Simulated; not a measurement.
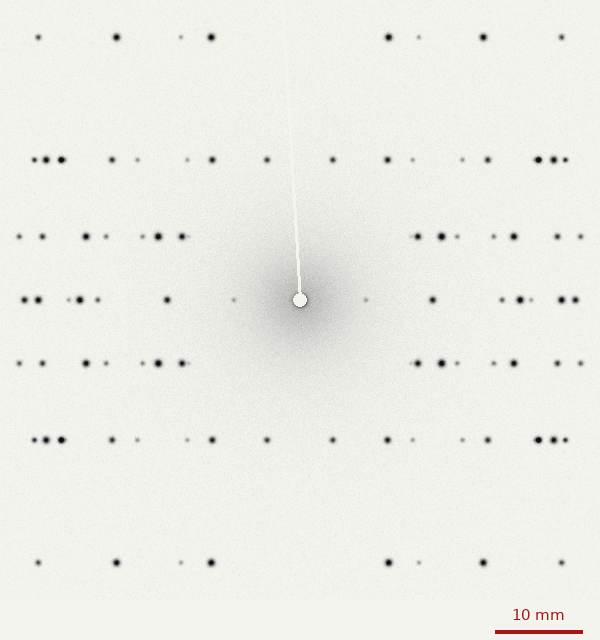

Simulated X-ray rotation photograph: Fe Kα radiation (λ = 1.9373 Å), cylindrical film of radius 30.0 mm unrolled, rotation axis vertical and normal to the beam, kinematic intensities without Lorentz or polarisation factors, the film spanning ±63° about the beam; spots down to d = 1.74 Å.

> Measure the layer lines and find the identity period along the axis.

The first layer line lies 7.3 mm from the equator, so tan ν = 0.243, sin ν = 0.236 and the period is λ/sin ν = 8.19 Å. Further lines follow at 16.1, 30.2 mm.

The crystal is Ra₂PCl, space group R-3m (No. 166), a = 4.73 Å, c = 23.08 Å (hexagonal axes). Structure: the geometry relaxed at fixed volume with DFT PBEsol, scalar-relativistic, plane waves, PAW; the starting structure was generated, so it need not be a known form of this composition.

> About which axis was it rotated?

About [210] (or an equivalent direction), whose length in the conventional cell is 8.192 Å. The period alone comes close to that of [211] as well.

A run of the PBEsol fixed-volume relaxation behind this (4 atoms in its input) took 18 s on 4 threads of Arm Neoverse V2, with a peak memory of 0.94 GiB. The host was shared, so the time is rough. The program was a development build.
